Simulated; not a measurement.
# The potential step between two gates: 2H-MoSSe bilayer, 2H (AA')

Two oppositely charged gates put a neutral stack in a displacement field D. The voltage between them is D/ε₀ times an electrical distance, shorter than the real one because the stack screens.

**Method.** Plane waves with PAW datasets (the program's set soft_2), PBE-D3(BJ); isolated slab, charged sheets 5 Å from the outer atoms behind model barriers, atoms held. Voltages count from the uncharged case.

```
  run  D/ε₀ (V/nm)  step in an electron's potential, upper less lower gate (eV)
run 1       −1.810                                                       −1.577
run 2        0.000                                                        0.000
run 3        0.905                                                        0.787
run 4        1.810                                                        1.574
run 5        2.714                                                        2.360
run 6        3.619                                                            ?
```

Q: Estimate the withheld value from the rows shown.

A least-squares line through the 5 rows shown has slope 0.8702 and intercept −0.0011; no row lies more than 0.001 eV off it. The size of the slope, 0.870 nm, is the electrical distance; the sheets are 1.946 nm apart, and screening reaches beyond the outer atoms. At 3.619 it gives 0.8702 × 3.619 + (−0.0011) = 3.148 eV, beyond the rows fitted. Rounding and scatter of the rows alone allow about ±0.001 eV there.

The run itself gives 3.144 eV: a miss of −0.004 eV, or 0.1 % of the value. Screening stays linear to within 1 % over this range.

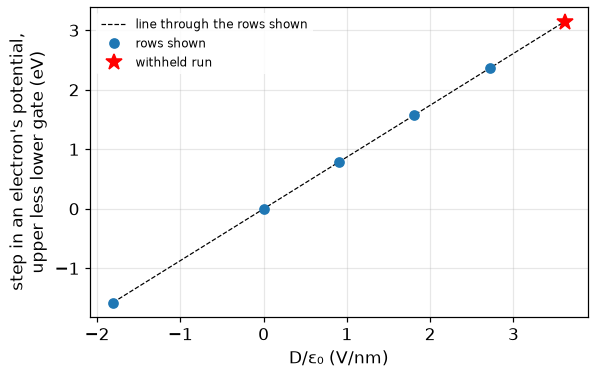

The fit and the withheld run.

Caveats: The gates are model sheets, not atoms.

Measured cost of this study's runs, whether or not they are used above (PBE-D3(BJ), MoSeS, 6 atoms, cutoff 420 eV), all on 4 threads of Intel Xeon Platinum 8259CL at 2.50GHz (Skylake/Cascade Lake), shared host:

| run | k-mesh | runs | wall time |
| --- | --- | --- | --- |
| cell relaxation | 12×12×1 | 1 | 2 min |
| SCF, bands and DOS | 24×24×1 | 3 | 86 to 95 s each |
| SCF and bands | 24×24×1 | 3 | 76 to 83 s each |

[Logs are printed without paths, hosts, clocks, repeated set-up lines and the standing remarks that a program may print on its own settings, such as how far it seeks lower states.]
